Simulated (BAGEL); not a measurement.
# HF/STO-3G (density fitting with qzvpp-jkfit) run of VClOF2 (SMILES [O]=[V]([F])([F])[Cl])

Aim: the vertical singlet–triplet gap of VClOF2 at HF/STO-3G (density fitting with qzvpp-jkfit), from 2 runs. 

Program for the calculation: BAGEL 1.2.2.

8 further runs of the same task are left out: 5 that didn't finish, 3 set aside as unsound or not needed.

## (1) Starting point

The species is VClOF2 (5 atoms), meant as a singlet with charge 0. As SMILES, `[O]=[V]([F])([F])[Cl]`. The coordinates come from a PBE0-D4/def2-TZVP relaxation.

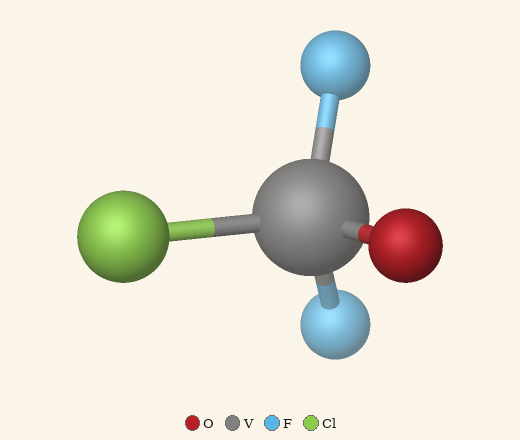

The structure, seen from a chosen angle (oxygen red, vanadium grey, fluorine blue, chlorine green).

## (2) A single-point energy at HF/STO-3G (density fitting with qzvpp-jkfit)

calc.json

```json
{ "bagel" : [

{
  "title" : "molecule",
  "basis" : "sto-3g",
  "df_basis" : "qzvpp-jkfit",
  "angstrom" : true,
  "geometry" : [
    { "atom" : "O", "xyz" : [       0.973900,      -0.657300,       1.074200 ] },
    { "atom" : "V", "xyz" : [      -0.013900,      -0.094100,       0.035200 ] },
    { "atom" : "F", "xyz" : [      -1.498900,       0.236200,       0.819500 ] },
    { "atom" : "F", "xyz" : [      -0.222300,      -1.256700,      -1.203400 ] },
    { "atom" : "Cl", "xyz" : [       0.811100,       1.698400,      -0.767000 ] }
  ]
},

{
  "title" : "hf"
},

{
  "title" : "print",
  "file" : "orbitals.molden",
  "orbitals" : true
}

]}
```

Started as:

```sh
$ BAGEL_NUM_THREADS=1 BAGEL calc.json > calc.out
```

The log of the run:

```text
* using 1 threads per process

  ===============================================================
  ===============================================================

  *** Geometry ***

  { "atom" : "O", "xyz" : [      1.840404,     -1.242117,      2.029944 ] },
  { "atom" : "V", "xyz" : [     -0.026267,     -0.177823,      0.066518 ] },
  { "atom" : "F", "xyz" : [     -2.832510,      0.446353,      1.548631 ] },
  { "atom" : "F", "xyz" : [     -0.420086,     -2.374819,     -2.274096 ] },
  { "atom" : "Cl", "xyz" : [      1.532757,      3.209511,     -1.449420 ] },

  Number of auxiliary basis functions:      623

  Since a DF basis is specified, we compute 2- and 3-index integrals:
    o Being stored without compression. Storage requirement is 0.009 GB

  Number of basis functions:       42
  Number of electrons      :       66

    * METHOD: MOLECULE                             0.34

  *** RHF ***

  === Nuclear Repulsion ===
   407.6668378414

      * DIIS with orbital gradients will be used.

  === RHF iteration (sto-3g) ===
      0      -1657.18033860          0.04101185           0.06
      1      -1654.27613870          0.12855468           0.06
      2      -1657.89486489          0.01203949           0.06
      3      -1657.92866308          0.00380026           0.06
      4      -1657.93274941          0.00093086           0.06
      5      -1657.93306792          0.00020260           0.06
      6      -1657.93309897          0.00005507           0.06
      7      -1657.93310178          0.00002141           0.06
      8      -1657.93310260          0.00000986           0.06
      9      -1657.93310281          0.00000242           0.06
     10      -1657.93310282          0.00000064           0.06
     11      -1657.93310282          0.00000021           0.06
     12      -1657.93310282          0.00000009           0.06
     13      -1657.93310282          0.00000004           0.06
     14      -1657.93310282          0.00000003           0.06
     15      -1657.93310282          0.00000001           0.06
    * SCF iteration converged.

    * Permanent dipole moment:
           (    0.524947,     0.519883,    -0.052208) a.u.

    * METHOD: HF                                   1.09

    * METHOD: PRINT                                0.01

  ===============================================================
```

Wall time 1.6 s (1 thread of Arm Neoverse V1, shared host); peak memory 0.093 GiB.

## (3) The triplet, same level

job.json

```json
{ "bagel" : [

{
  "title" : "molecule",
  "basis" : "sto-3g",
  "df_basis" : "qzvpp-jkfit",
  "angstrom" : true,
  "geometry" : [
    { "atom" : "O", "xyz" : [    0.973900,   -0.657300,    1.074200 ] },
    { "atom" : "V", "xyz" : [   -0.013900,   -0.094100,    0.035200 ] },
    { "atom" : "F", "xyz" : [   -1.498900,    0.236200,    0.819500 ] },
    { "atom" : "F", "xyz" : [   -0.222300,   -1.256700,   -1.203400 ] },
    { "atom" : "Cl", "xyz" : [    0.811100,    1.698400,   -0.767000 ] }
  ]
},
{ "title" : "uhf", "nopen" : 2 },
{ "title" : "print", "file" : "orbitals.molden", "orbitals" : true }

]}
```

Started as:

```sh
$ BAGEL_NUM_THREADS=1 BAGEL job.json > job.out
```

The log of the run:

```text
* using 1 threads per process

  ===============================================================
  ===============================================================

  *** Geometry ***

  { "atom" : "O", "xyz" : [      1.840404,     -1.242117,      2.029944 ] },
  { "atom" : "V", "xyz" : [     -0.026267,     -0.177823,      0.066518 ] },
  { "atom" : "F", "xyz" : [     -2.832510,      0.446353,      1.548631 ] },
  { "atom" : "F", "xyz" : [     -0.420086,     -2.374819,     -2.274096 ] },
  { "atom" : "Cl", "xyz" : [      1.532757,      3.209511,     -1.449420 ] },

  Number of auxiliary basis functions:      623

  Since a DF basis is specified, we compute 2- and 3-index integrals:
    o Being stored without compression. Storage requirement is 0.009 GB

  Number of basis functions:       42
  Number of electrons      :       66

    * METHOD: MOLECULE                             0.34

  *** Open-shell HF ***

  === Nuclear Repulsion ===
   407.6668378414

      * DIIS with orbital gradients will be used.

  === UHF iteration (sto-3g) ===
      0      -1657.18234870          0.06074985           0.12
      1      -1656.72692463          0.12959341           0.11
      2      -1657.25991807          0.06348182           0.11
      3      -1657.77185955          0.01084406           0.12
      4      -1657.79454932          0.00303348           0.11
      5      -1657.80130750          0.00200681           0.11
      6      -1657.80699624          0.00161239           0.11
      7      -1657.81115465          0.00144548           0.11
      8      -1657.81952810          0.00104094           0.11
      9      -1657.82128104          0.00085664           0.11
     10      -1657.82324742          0.00070375           0.11
     11      -1657.82424849          0.00065586           0.11
     12      -1657.82530555          0.00061380           0.11
     13      -1657.82627815          0.00054861           0.11
     14      -1657.82684995          0.00053119           0.11
     15      -1657.82727048          0.00052128           0.12
     16      -1657.82774342          0.00051123           0.11
     17      -1657.82961958          0.00046991           0.12
     18      -1657.83047593          0.00044051           0.12
     19      -1657.83143510          0.00030898           0.11
     20      -1657.83185079          0.00138190           0.11
     21      -1657.83207712          0.00115094           0.12
     22      -1657.83259259          0.00020502           0.11
     23      -1657.83265409          0.00008819           0.12
     24      -1657.83267398          0.00005298           0.11
     25      -1657.83268020          0.00004561           0.11
     26      -1657.83268572          0.00003505           0.11
     27      -1657.83269089          0.00002233           0.11
     28      -1657.83269369          0.00001176           0.11
     29      -1657.83269438          0.00000870           0.11
     30      -1657.83269467          0.00000675           0.11
     31      -1657.83269478          0.00000503           0.11
     32      -1657.83269482          0.00000390           0.12
     33      -1657.83269488          0.00000301           0.12
     34      -1657.83269491          0.00000257           0.11
     35      -1657.83269493          0.00000212           0.11
     36      -1657.83269494          0.00000171           0.11
     37      -1657.83269495          0.00000123           0.11
     38      -1657.83269496          0.00000093           0.12
     39      -1657.83269496          0.00000059           0.12
     40      -1657.83269497          0.00000042           0.11
     41      -1657.83269497          0.00000035           0.11
     42      -1657.83269497          0.00000026           0.12
     43      -1657.83269497          0.00000020           0.11
     44      -1657.83269497          0.00000018           0.11
     45      -1657.83269497          0.00000016           0.11
     46      -1657.83269497          0.00000016           0.11
     47      -1657.83269497          0.00000015           0.11
     48      -1657.83269497          0.00000013           0.11
     49      -1657.83269497          0.00000012           0.11
     50      -1657.83269497          0.00000011           0.11
     51      -1657.83269497          0.00000010           0.12
     52      -1657.83269497          0.00000009           0.11
     53      -1657.83269497          0.00000009           0.12
     54      -1657.83269497          0.00000009           0.12
     55      -1657.83269497          0.00000009           0.11
     56      -1657.83269497          0.00000008           0.11
     57      -1657.83269497          0.00000008           0.12
     58      -1657.83269497          0.00000008           0.12
     59      -1657.83269497          0.00000008           0.12
     60      -1657.83269497          0.00000008           0.11
     61      -1657.83269497          0.00000008           0.11
     62      -1657.83269497          0.00000008           0.11
     63      -1657.83269497          0.00000007           0.12
     64      -1657.83269497          0.00000007           0.12
     65      -1657.83269497          0.00000007           0.12
     66      -1657.83269497          0.00000007           0.12
     67      -1657.83269497          0.00000007           0.11
     68      -1657.83269497          0.00000007           0.12
     69      -1657.83269497          0.00000007           0.11
     70      -1657.83269497          0.00000007           0.11
     71      -1657.83269497          0.00000006           0.12
     72      -1657.83269497          0.00000006           0.11
     73      -1657.83269497          0.00000006           0.11
     74      -1657.83269497          0.00000006           0.11
     75      -1657.83269497          0.00000006           0.11
     76      -1657.83269497          0.00000005           0.11
     77      -1657.83269497          0.00000004           0.12
     78      -1657.83269497          0.00000004           0.12
     79      -1657.83269497          0.00000003           0.12
     80      -1657.83269497          0.00000003           0.12
     81      -1657.83269497          0.00000003           0.12
     82      -1657.83269497          0.00000003           0.11
     83      -1657.83269497          0.00000003           0.12
     84      -1657.83269497          0.00000002           0.12
     85      -1657.83269497          0.00000002           0.12
     86      -1657.83269497          0.00000002           0.11
     87      -1657.83269497          0.00000002           0.11
     88      -1657.83269497          0.00000001           0.11
     89      -1657.83269497          0.00000001           0.11
     90      -1657.83269497          0.00000001           0.11
    * SCF iteration converged.

    * S^2 (UHF) is 2.0047

    * Permanent dipole moment:
           (    0.137608,     0.827196,    -0.522535) a.u.

    * METHOD: UHF                                 10.53

    * METHOD: PRINT                                0.01

  ===============================================================
```

Run time: 11 s. Hardware: 1 thread of Arm Neoverse V1, shared host; peak memory 0.093 GiB.

## (4) Summary of results

At HF/STO-3G (density fitting with qzvpp-jkfit):

| quantity | value |
| --- | --- |
| singlet: total energy | -1657.93310 Eh |
| singlet: dipole moment | 1.88 D |
| singlet: HOMO energy | -10.66 eV |
| singlet: LUMO energy | 5.03 eV |
| singlet: HOMO–LUMO gap | 15.69 eV |
| triplet: total energy | -1657.83269 Eh |
| triplet: dipole moment | 2.51 D |
| triplet: ⟨S²⟩ | 2.005 |
| vertical energy of the triplet above the singlet | 2.732 eV |

At this shape the triplet lies 2.73 eV (63 kcal/mol) above the singlet. In a minimal basis such a difference can be off by several eV, whatever the method.
